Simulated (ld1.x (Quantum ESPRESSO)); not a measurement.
**La: pseudopotential generation**

Lanthanum (La, Z = 57), core [Kr] 4d10, reference valence 4f0 5s2 5p6 5d1 6s2 6p0, valence charge 11. Computed at this level: PAW potential, PBE, scalar-relativistic, made with ld1.x (Quantum ESPRESSO) 7.5.

Input:
```
 &input
   title='La', zed=57., rel=1, dft='PBE', iswitch=3,
   config='[Xe] 4f0 5d1 6s2 6p0',
   nld=4, rlderiv=3.65, eminld=-5.0, emaxld=5.0, deld=0.02
 /
 &inputp
   pseudotype=3, lpaw=.true., tm=.true., lloc=-1, rcloc=2.50,
   nlcc=.true., new_core_ps=.true., rcore=1.70,
   which_augfun='GAUSS', rmatch_augfun=1.60,
   file_pseudopw='La.UPF', file_wfcaegen='ae.wfc', file_wfcncgen='nc.wfc', file_beta='beta', file_chi='chi', file_wfcusgen='us.wfc'
 /
8
5S  1  0   2.00   0.00  2.00  2.35  0.0
6S  2  0   2.00   0.00  2.00  2.35  0.0
5P  2  1   6.00   0.00  2.75  3.35  0.0
6P  3  1   0.00   0.00  2.75  3.35  0.0
5D  3  2   1.00   0.00  2.20  2.80  0.0
5D  3  2   0.00   3.75  2.20  2.80  0.0
4F  4  3   0.00   0.00  1.65  1.80  0.0
4F  4  3   0.00   0.05  1.65  1.80  0.0
 &test
   configts(1)='4f0 5s2 5p6 5d1 6s2 6p0'
 /
```

Input of the test run:
```
 &input
   title='La', zed=57., rel=1, dft='PBE', iswitch=2,
   config='[Xe] 4f0 5d1 6s2 6p0'
 /
 &test
   file_pseudo='La.UPF', nconf=8,
   configts(1)='4f0 5s2 5p6 5d1 6s2 6p0',
   configts(2)='4f0 5s2 5p6 5d1 6s1 6p0',
   configts(3)='4f0 5s2 5p6 5d1 6s0 6p0',
   configts(4)='4f0 5s2 5p6 5d0 6s0 6p0',
   configts(5)='4f0 5s2 5p6 5d1 6s0 6p2',
   configts(6)='4f1 5s2 5p6 5d0 6s2 6p0',
   configts(7)='4f0 5s2 5p6 5d2 6s0 6p0',
   configts(8)='4f0 5s2 5p6 5d0 6s2 6p1'
 /
```

Launched with:
```bash
ld1.x < La.in > La.out
```

Output:
```
     Program LD1 v.7.5
     --------------------------- All-electron run ----------------------------

     La
     scalar relativistic calculation

     atomic number is 57.00
     dft =PBE   lsd =0 sic =0 latt =0  beta=0.20 tr2=1.0E-14
     Exchange-correlation= PBE
                           (   1   4   3   4   0   0   0)
     mesh =1253 r(mesh) = 100.17801 a.u. xmin = -7.00 dx = 0.01250
     1 Ry =  13.60569312 eV, c = 137.03599908

     n l     nl                  e(Ry)          e(Ha)          e(eV)
     1 0     1S 1( 2.00)     -2848.2624     -1424.1312    -38752.5841
     2 0     2S 1( 2.00)      -453.4136      -226.7068     -6169.0067
     2 1     2P 1( 6.00)      -406.3601      -203.1801     -5528.8112
     3 0     3S 1( 2.00)       -96.9800       -48.4900     -1319.4804
     3 1     3P 1( 6.00)       -81.9569       -40.9784     -1115.0800
     4 0     4S 1( 2.00)       -19.5843        -9.7922      -266.4581
     4 1     4P 1( 6.00)       -14.6996        -7.3498      -199.9978
     3 2     3D 1(10.00)       -60.3798       -30.1899      -821.5086
     5 0     5S 1( 2.00)        -2.8608        -1.4304       -38.9238
     5 1     5P 1( 6.00)        -1.6464        -0.8232       -22.4001
     4 2     4D 1(10.00)        -7.6327        -3.8164      -103.8486
     4 3     4F 1( 0.00)        -0.3194        -0.1597        -4.3451
     5 2     5D 1( 1.00)        -0.2271        -0.1136        -3.0902
     6 0     6S 1( 2.00)        -0.2704        -0.1352        -3.6794
     6 1     6P 1( 0.00)        -0.0994        -0.0497        -1.3518

     final scf error:  7.1E-15 reached in  24 iterations

     Etot =  -16986.577802 Ry,   -8493.288901 Ha, -231114.164786 eV

     Ekin =   17968.644727 Ry,    8984.322364 Ha,  244475.865997 eV
     Encl =  -41108.807198 Ry,  -20554.403599 Ha, -559313.815392 eV
     Eh   =    6559.768131 Ry,    3279.884065 Ha,   89250.192146 eV
     Exc  =    -406.183462 Ry,    -203.091731 Ha,   -5526.407536 eV

     normalization and overlap integrals

     s(1S/1S) =  1.000000  <r> =   0.0251  <r2> =    0.0009  r(max) =   0.0161
     s(2S/2S) =  1.000000  <r> =   0.1074  <r2> =    0.0136  r(max) =   0.0914
     s(2P/2P) =  1.000000  <r> =   0.0942  <r2> =    0.0108  r(max) =   0.0729
     s(3S/3S) =  1.000000  <r> =   0.2852  <r2> =    0.0929  r(max) =   0.2610
     s(3P/3P) =  1.000000  <r> =   0.2832  <r2> =    0.0930  r(max) =   0.2546
     s(4S/4S) =  1.000000  <r> =   0.6542  <r2> =    0.4827  r(max) =   0.6108
     s(4P/4P) =  1.000000  <r> =   0.6931  <r2> =    0.5459  r(max) =   0.6341
     s(3D/3D) =  1.000000  <r> =   0.2600  <r2> =    0.0797  r(max) =   0.2111
     s(5S/5S) =  1.000000  <r> =   1.5570  <r2> =    2.7222  r(max) =   1.4112
     s(5P/5P) =  1.000000  <r> =   1.8039  <r2> =    3.6867  r(max) =   1.5792
     s(4D/4D) =  1.000000  <r> =   0.7675  <r2> =    0.6831  r(max) =   0.6750
     s(4F/4F) =  1.000000  <r> =   1.1808  <r2> =    1.8762  r(max) =   0.7460
     s(5D/5D) =  1.000000  <r> =   3.0007  <r2> =   10.8668  r(max) =   2.2132
     s(6S/6S) =  1.000000  <r> =   4.4227  <r2> =   22.1303  r(max) =   3.8361
     s(6P/6P) =  1.000000  <r> =   5.9851  <r2> =   41.0268  r(max) =   4.9256

     ------------------------ End of All-electron run ------------------------

     --------------------- Generating PAW atomic setup --------------------

      Generating local potential from pseudized AE potential:
      Matching radius rcloc =   2.5000

      Local pseudo, rcloc= 2.477 Estimated cut-off energy=     4.09 Ry

      Computing core charge for nlcc:

       r > 1.70 : true rho core
      Core charge pseudized with two Bessel functions
      Integrated core pseudo-charge :   4.41
      Wfc-us  5S rcutus= 2.356  Estimated cut-off energy=     9.83 Ry
      Wfc-us  6S rcutus= 2.356  Estimated cut-off energy=    19.46 Ry
      Wfc-us  5P rcutus= 3.343  Estimated cut-off energy=     7.89 Ry
      Wfc-us  6P rcutus= 3.343  Estimated cut-off energy=    14.78 Ry
      Wfc-us  5D rcutus= 2.807  Estimated cut-off energy=    14.43 Ry
      Wfc-us  5D rcutus= 2.807  Estimated cut-off energy=    13.95 Ry
      Wfc-us  4F rcutus= 1.790  Estimated cut-off energy=    49.57 Ry
      Wfc-us  4F rcutus= 1.790  Estimated cut-off energy=    55.07 Ry

     Required augmentation: GAUSS   radius:    1.600000
     Message from routine us2paw:
     GAUSS augmentation functions are ususally harder than BESSEL; use BESSEL instead unless you have discontinuity in local potential

     Estimated PAW energy = -457.874084 Ryd

     The PAW screened D coefficients
     5.40889     2.18454     0.00000     0.00000     0.00000     0.00000
     0.00000     0.00000
     2.18454     0.84997     0.00000     0.00000     0.00000     0.00000
     0.00000     0.00000
     0.00000     0.00000    -0.55551     0.80032     0.00000     0.00000
     0.00000     0.00000
     0.00000     0.00000     0.80032     0.68978     0.00000     0.00000
     0.00000     0.00000
     0.00000     0.00000     0.00000     0.00000     0.10384     0.05620
     0.00000     0.00000
     0.00000     0.00000     0.00000     0.00000     0.05620     0.47501
     0.00000     0.00000
     0.00000     0.00000     0.00000     0.00000     0.00000     0.00000
    -1.91215    -0.98367
     0.00000     0.00000     0.00000     0.00000     0.00000     0.00000
    -0.98367    -0.50197

     The PAW descreened D coefficients (US)
    -0.29757    -0.31167     0.00000     0.00000     0.00000     0.00000
     0.00000     0.00000
    -0.31167    -0.25082     0.00000     0.00000     0.00000     0.00000
     0.00000     0.00000
     0.00000     0.00000     3.94465    -1.41684     0.00000     0.00000
     0.00000     0.00000
     0.00000     0.00000    -1.41684    -2.59948     0.00000     0.00000
     0.00000     0.00000
     0.00000     0.00000     0.00000     0.00000     0.24345     1.04541
     0.00000     0.00000
     0.00000     0.00000     0.00000     0.00000     1.04541     1.57726
     0.00000     0.00000
     0.00000     0.00000     0.00000     0.00000     0.00000     0.00000
     4.09224     2.49283
     0.00000     0.00000     0.00000     0.00000     0.00000     0.00000
     2.49283     1.51519

     ------------------- End of pseudopotential generation -------------------

     --------------------------- All-electron run ----------------------------

     La
     scalar relativistic calculation

     atomic number is 57.00
     dft = SLA  PW   PBX  PBC   lsd =0 sic =0 latt =0  beta=0.20 tr2=1.0E-14
     Exchange-correlation=  SLA  PW   PBX  PBC
                           (   1   4   3   4   0   0   0)
     mesh =1253 r(mesh) = 100.17801 a.u. xmin = -7.00 dx = 0.01250
     1 Ry =  13.60569312 eV, c = 137.03599908

     n l     nl                  e(Ry)          e(Ha)          e(eV)
     1 0     1S 1( 2.00)     -2848.2624     -1424.1312    -38752.5841
     2 0     2S 1( 2.00)      -453.4136      -226.7068     -6169.0067
     2 1     2P 1( 6.00)      -406.3601      -203.1801     -5528.8112
     3 0     3S 1( 2.00)       -96.9800       -48.4900     -1319.4804
     3 1     3P 1( 6.00)       -81.9569       -40.9784     -1115.0800
     4 0     4S 1( 2.00)       -19.5843        -9.7922      -266.4581
     4 1     4P 1( 6.00)       -14.6996        -7.3498      -199.9978
     3 2     3D 1(10.00)       -60.3798       -30.1899      -821.5086
     5 0     5S 1( 2.00)        -2.8608        -1.4304       -38.9238
     5 1     5P 1( 6.00)        -1.6464        -0.8232       -22.4001
     4 2     4D 1(10.00)        -7.6327        -3.8164      -103.8486
     4 3     4F 1( 0.00)        -0.3194        -0.1597        -4.3451
     5 2     5D 1( 1.00)        -0.2271        -0.1136        -3.0902
     6 0     6S 1( 2.00)        -0.2704        -0.1352        -3.6794
     6 1     6P 1( 0.00)        -0.0994        -0.0497        -1.3518

     final scf error:  7.1E-15 reached in  24 iterations

     Etot =  -16986.577802 Ry,   -8493.288901 Ha, -231114.164786 eV

     Ekin =   17968.644727 Ry,    8984.322364 Ha,  244475.865997 eV
     Encl =  -41108.807198 Ry,  -20554.403599 Ha, -559313.815392 eV
     Eh   =    6559.768131 Ry,    3279.884065 Ha,   89250.192146 eV
     Exc  =    -406.183462 Ry,    -203.091731 Ha,   -5526.407536 eV

     normalization and overlap integrals

     s(1S/1S) =  1.000000  <r> =   0.0251  <r2> =    0.0009  r(max) =   0.0161
     s(2S/2S) =  1.000000  <r> =   0.1074  <r2> =    0.0136  r(max) =   0.0914
     s(2P/2P) =  1.000000  <r> =   0.0942  <r2> =    0.0108  r(max) =   0.0729
     s(3S/3S) =  1.000000  <r> =   0.2852  <r2> =    0.0929  r(max) =   0.2610
     s(3P/3P) =  1.000000  <r> =   0.2832  <r2> =    0.0930  r(max) =   0.2546
     s(4S/4S) =  1.000000  <r> =   0.6542  <r2> =    0.4827  r(max) =   0.6108
     s(4P/4P) =  1.000000  <r> =   0.6931  <r2> =    0.5459  r(max) =   0.6341
     s(3D/3D) =  1.000000  <r> =   0.2600  <r2> =    0.0797  r(max) =   0.2111
     s(5S/5S) =  1.000000  <r> =   1.5570  <r2> =    2.7222  r(max) =   1.4112
     s(5P/5P) =  1.000000  <r> =   1.8039  <r2> =    3.6867  r(max) =   1.5792
     s(4D/4D) =  1.000000  <r> =   0.7675  <r2> =    0.6831  r(max) =   0.6750
     s(4F/4F) =  1.000000  <r> =   1.1808  <r2> =    1.8762  r(max) =   0.7460
     s(5D/5D) =  1.000000  <r> =   3.0007  <r2> =   10.8668  r(max) =   2.2132
     s(6S/6S) =  1.000000  <r> =   4.4227  <r2> =   22.1303  r(max) =   3.8361
     s(6P/6P) =  1.000000  <r> =   5.9851  <r2> =   41.0268  r(max) =   4.9256

     ------------------------ End of All-electron run ------------------------

     Computing logarithmic derivative in   3.67193
     Computing logarithmic derivative in   3.67193
     Computing the partial wave expansion
     R is outside the sphere for l=    0 j= 0.00
     R is outside the sphere for l=    0 j= 0.00
     R is outside the sphere for l=    1 j= 0.00
     R is outside the sphere for l=    1 j= 0.00
     R is outside the sphere for l=    2 j= 0.00
     R is outside the sphere for l=    2 j= 0.00
     R is outside the sphere for l=    3 j= 0.00
     R is outside the sphere for l=    3 j= 0.00

     ---------------------- Testing the pseudopotential ----------------------

     La
     scalar relativistic calculation

     atomic number is 57.00   valence charge is 11.00
     dft = SLA  PW   PBX  PBC   lsd =0 sic =0 latt =0  beta=0.20 tr2=1.0E-14
     mesh =1253 r(mesh) = 100.17801 xmin = -7.00 dx = 0.01250

     n l     nl             e AE (Ry)        e PS (Ry)    De AE-PS (Ry)
     4 3     4F   1( 0.00)       -0.31936       -0.31911       -0.00025
     1 0     5S   1( 2.00)       -2.86085       -2.86072       -0.00013
     2 1     5P   1( 6.00)       -1.64638       -1.64623       -0.00014
     3 2     5D   1( 1.00)       -0.22713       -0.22709       -0.00004
     2 0     6S   1( 2.00)       -0.27043       -0.27042       -0.00001
     3 1     6P   1( 0.00)       -0.09935       -0.09937        0.00002

     eps = 8.6E-16  iter = 11

     Etot =  -16986.577802 Ry,   -8493.288901 Ha, -231114.164786 eV
     Etotps =  -457.874080 Ry,    -228.937040 Ha,   -6229.694217 eV

     Ekin =     107.415011 Ry,      53.707506 Ha,    1461.455678 eV
     Encl =    -208.353697 Ry,    -104.176848 Ha,   -2834.796456 eV
     Ehrt =      49.248624 Ry,      24.624312 Ha,     670.061668 eV
     Ecxc =    -406.184018 Ry,    -203.092009 Ha,   -5526.415106 eV
     (Ecc =      -5.706341 Ry,      -2.853170 Ha,     -77.638718 eV)

     ---------------------- End of pseudopotential test ----------------------
```

Output of the test run (extracts):
```
     ---------------------- Testing the pseudopotential ----------------------

     La
     scalar relativistic calculation

     atomic number is 57.00   valence charge is 11.00
     dft =SLA  PW   PBX  PBC   lsd =0 sic =0 latt =0  beta=0.20 tr2=1.0E-14
     mesh =1253 r(mesh) = 100.17801 xmin = -7.00 dx = 0.01250

     n l     nl             e AE (Ry)        e PS (Ry)    De AE-PS (Ry)
     4 3     4F   1( 0.00)       -0.31936       -0.31911       -0.00025
     1 0     5S   1( 2.00)       -2.86085       -2.86072       -0.00013
     2 1     5P   1( 6.00)       -1.64638       -1.64623       -0.00014
     3 2     5D   1( 1.00)       -0.22713       -0.22709       -0.00004
     2 0     6S   1( 2.00)       -0.27043       -0.27042       -0.00001
     3 1     6P   1( 0.00)       -0.09935       -0.09937        0.00002

     eps = 8.4E-16  iter = 11

     Etot =  -16986.577802 Ry,   -8493.288901 Ha, -231114.164785 eV
     Etotps =  -457.874080 Ry,    -228.937040 Ha,   -6229.694217 eV

     Ekin =     107.415011 Ry,      53.707506 Ha,    1461.455678 eV
     Encl =    -208.353697 Ry,    -104.176848 Ha,   -2834.796456 eV
     Ehrt =      49.248624 Ry,      24.624312 Ha,     670.061668 eV
     Ecxc =    -406.184018 Ry,    -203.092009 Ha,   -5526.415106 eV
     (Ecc =      -5.706341 Ry,      -2.853170 Ha,     -77.638718 eV)

     ---------------------- End of pseudopotential test ----------------------

     ---------------------- Testing the pseudopotential ----------------------

     La
     scalar relativistic calculation

     atomic number is 57.00   valence charge is 11.00
     dft =SLA  PW   PBX  PBC   lsd =0 sic =0 latt =0  beta=0.20 tr2=1.0E-14
     mesh =1253 r(mesh) = 100.17801 xmin = -7.00 dx = 0.01250

     n l     nl             e AE (Ry)        e PS (Ry)    De AE-PS (Ry)
     4 3     4F   1( 0.00)       -0.74720       -0.74911        0.00191
     1 0     5S   1( 2.00)       -3.28849       -3.28918        0.00069
     2 1     5P   1( 6.00)       -2.07272       -2.07357        0.00085
     3 2     5D   1( 1.00)       -0.62537       -0.62555        0.00017
     2 0     6S   1( 1.00)       -0.61322       -0.61317       -0.00005
     3 1     6P   1( 0.00)       -0.39689       -0.39679       -0.00010

     eps = 4.1E-15  iter = 16

     Etot =  -16986.139335 Ry,   -8493.069668 Ha, -231108.199143 eV
     Etotps =  -457.435558 Ry,    -228.717779 Ha,   -6223.727828 eV
     dEtot_ae =       0.438467 Ry
     dEtot_ps =       0.438522 Ry,   Delta E=      -0.000055 Ry

     Ekin =     106.847987 Ry,      53.423994 Ha,    1453.740928 eV
     Encl =    -203.221420 Ry,    -101.610710 Ha,   -2764.968282 eV
     Ehrt =      44.834607 Ry,      22.417304 Ha,     610.005904 eV
     Ecxc =    -405.896732 Ry,    -202.948366 Ha,   -5522.506378 eV
     (Ecc =      -5.706341 Ry,      -2.853170 Ha,     -77.638718 eV)

     ---------------------- End of pseudopotential test ----------------------

     ---------------------- Testing the pseudopotential ----------------------

     La
     scalar relativistic calculation

     atomic number is 57.00   valence charge is 11.00
     dft =SLA  PW   PBX  PBC   lsd =0 sic =0 latt =0  beta=0.20 tr2=1.0E-14
     mesh =1253 r(mesh) = 100.17801 xmin = -7.00 dx = 0.01250

     n l     nl             e AE (Ry)        e PS (Ry)    De AE-PS (Ry)
     4 3     4F   1( 0.00)       -1.24715       -1.24491       -0.00224
     1 0     5S   1( 2.00)       -3.78679       -3.78464       -0.00215
     2 1     5P   1( 6.00)       -2.56638       -2.56477       -0.00161
     3 2     5D   1( 1.00)       -1.08028       -1.07942       -0.00087
     2 0     6S   1( 0.00)       -0.99383       -0.99306       -0.00077
     3 1     6P   1( 0.00)       -0.73101       -0.73200        0.00099

     eps = 4.3E-16  iter = 15

     Etot =  -16985.339045 Ry,   -8492.669523 Ha, -231097.310637 eV
     Etotps =  -456.635444 Ry,    -228.317722 Ha,   -6212.841719 eV
     dEtot_ae =       1.238757 Ry
     dEtot_ps =       1.238636 Ry,   Delta E=       0.000121 Ry

     Ekin =     106.110354 Ry,      53.055177 Ha,    1443.704916 eV
     Encl =    -197.319703 Ry,     -98.659852 Ha,   -2684.671327 eV
     Ehrt =      40.176348 Ry,      20.088174 Ha,     546.627067 eV
     Ecxc =    -405.602443 Ry,    -202.801222 Ha,   -5518.502374 eV
     (Ecc =      -5.706341 Ry,      -2.853170 Ha,     -77.638718 eV)

     ---------------------- End of pseudopotential test ----------------------
```

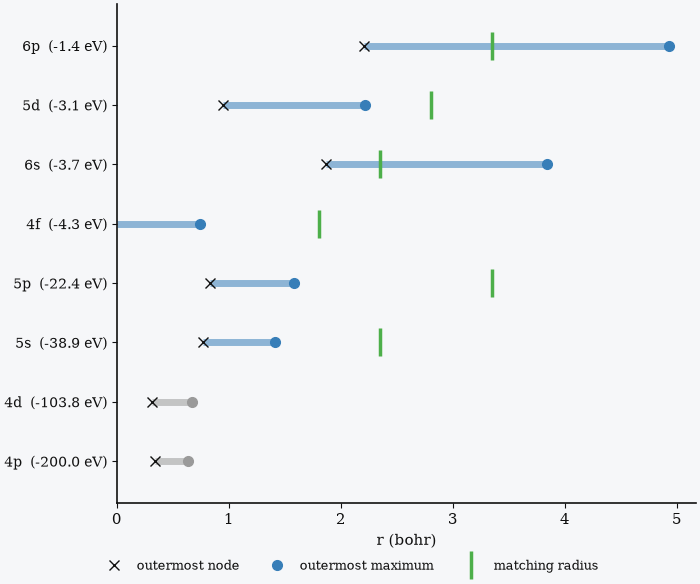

*Outer shells of the all-electron reference atom: each bar runs from the outermost node (or the nucleus) to the outermost maximum of u(r); the tick is the radius chosen for the pseudo-wave. Shells without a tick have no pseudo-wave of their own. Levels, nodes and maxima are from ld1.x, scalar-relativistic.*

- Radii against the shells: 5s: 2.35 bohr, outside the maximum; 5p: 3.35 bohr, outside the maximum; 4f: 1.80 bohr, outside the maximum; 6s: 2.35 bohr, between node and maximum; 5d: 2.80 bohr, outside the maximum; 6p: 3.35 bohr, between node and maximum. The s and p channels couldn't be tested for ghost states or cutoffs, since the overlap operator isn't positive definite there.

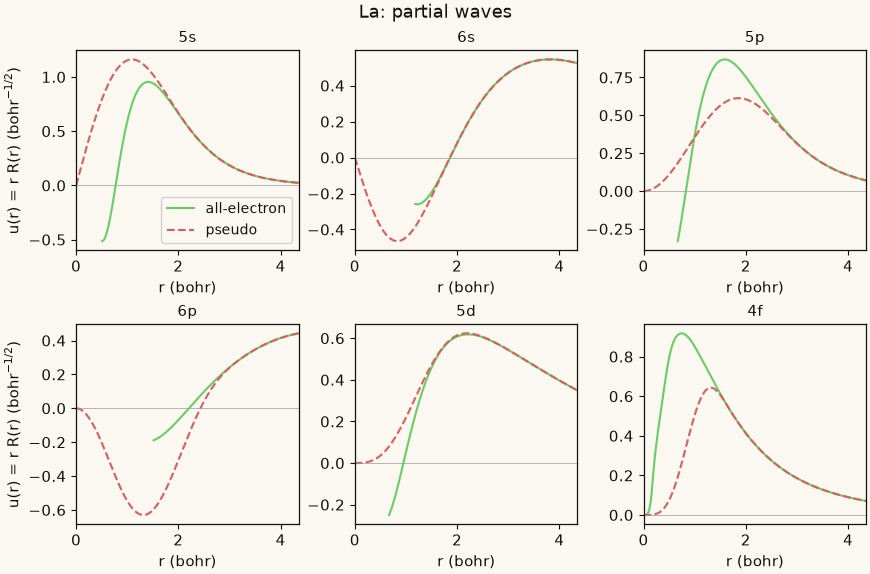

*Partial waves u(r) = r R(r), all-electron (solid) and pseudo (dashed). The innermost oscillations of some all-electron curves aren't drawn. Reference configuration 4f0 5s2 5p6 5d1 6s2 6p0.*

- Matching radii: 5s at 2.35 bohr; 6s at 2.35 bohr; 5p at 3.35 bohr; 6p at 3.35 bohr; 5d at 2.80 bohr; 4f at 1.80 bohr. The curves merge smoothly, so the plot gives these only roughly.
- Nodes of the pseudo-waves: 5s has no node; 6s has a node at about 1.9 bohr; 5p has no node; 6p has a node at about 2.4 bohr; 5d has no node; 4f has no node. A node in 6s and 6p is allowed, since a lower shell of the same l is also in the valence. The potential isn't sound: its overlap operator has a negative eigenvalue, -46.

Key numbers:

- outcome: generated, but the overlap operator is not positive, so unusable
- configuration tests: test run stopped at test 3 of 7 (negative rho)
- lowest eigenvalue of the overlap operator S in a Bessel basis (separate test): -46 (s channel); it is negative, so in a basis up to 400 Ry S is not positive definite
- largest excitation error among the tests solved: +1.6 meV (all-electron minus pseudo) for 4f0 5s2 5p6 5d1 6s0 6p0
- range over which the phases arctan(r u′/u) at the test radius agree within 0.05 rad (a looser test near the poles than one of phase shifts): d: up to about 1.4 Ry; f: up to about 3.4 Ry; s: not judged; p: not judged
- hardware: 1 CPU thread, shared host
- wall time: 1.6 s

Notes:

The s and p channels couldn't be tested for ghost states or cutoffs, since the overlap operator isn't positive definite there.
